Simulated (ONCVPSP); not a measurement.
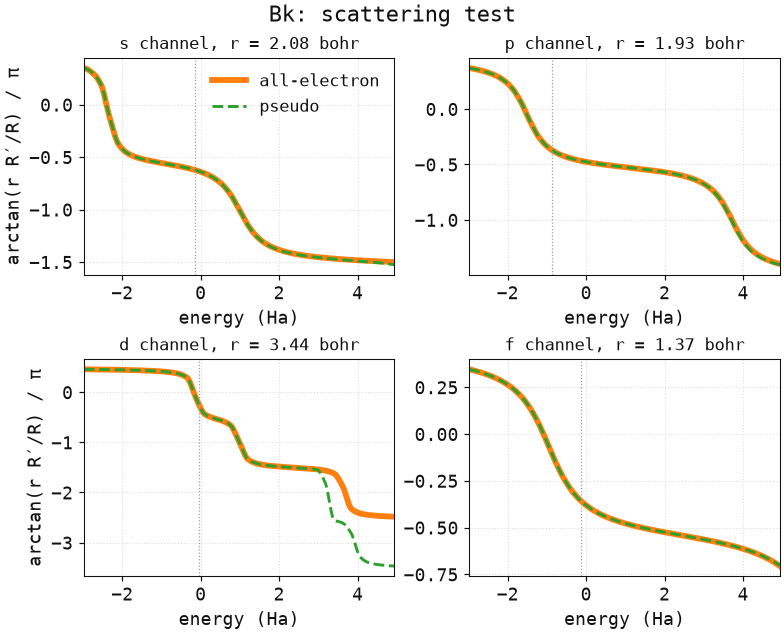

Unwrapped phase arctan(r R′/R) in units of π against energy, all-electron (solid) and pseudo (dashed); the pseudo phase is matched to the all-electron one at the reference energy. Here R(r) is the radial function. A near-vertical step is a level narrower than the spacing of the points behind the curves. The dotted line marks the reference energy of the channel.

Bk, optimised norm-conserving Vanderbilt (ONCV), made with ONCVPSP 4.0.1 (PBE, scalar-relativistic). Core [Xe] 4f14 5d10, reference 5f9 6s2 6p6 6d1 7s1. Waves: 6s+7s: rc 2.05 bohr, ncon 4, nbas 7, qcut 5.1 1/bohr, 2 projectors; 6p: rc 1.90 bohr, ncon 3, nbas 7, qcut 4.4 1/bohr, 2 projectors, debl 2.8 Ha; 6d: rc 3.40 bohr, ncon 4, nbas 9, qcut 3.9 1/bohr, 2 projectors, debl 1.7 Ha; 5f: rc 1.35 bohr, ncon 3, nbas 7, qcut 12.6 1/bohr, 2 projectors, debl 2.1 Ha. Local part: polynomial inside 0.95 bohr (lpopt 5, dvloc0 0 Ha). Core correction: polynomial model core, fcfact 0.55.

Question: Over which energies does the pseudo-atom scatter like the all-electron atom (phases within 0.05 rad)?

Answer: s: up to about 4.7 Ha; p: over the whole range drawn; d: up to about 3.0 Ha; f: over the whole range drawn.

Question: Is there a sign of a ghost state?

Answer: Going away from the reference energies, the phases part by more than π/2 in: d at about 3.3 Ha (above its reference energy, pseudo phase lower, at the flagged ghost). Such a step is either a state that only one of the two atoms has or an ordinary level shifted in energy. The separate test gives: GHOST(-) flagged for s at -403.1 eV, p at -127.0 eV; GHOST(+) flagged for s at 153.8 eV, d at 87.4 eV. The bound ghosts lie below the range of the plot.

Question: Which channel departs first above its reference energy?

Answer: The d channel: its phase error passes 0.05 rad 3.0 Ha above its reference energy, against 4.9 Ha for s.

Cost: the ONCVPSP run behind this took 6 s of wall time on one thread (processor not recorded).
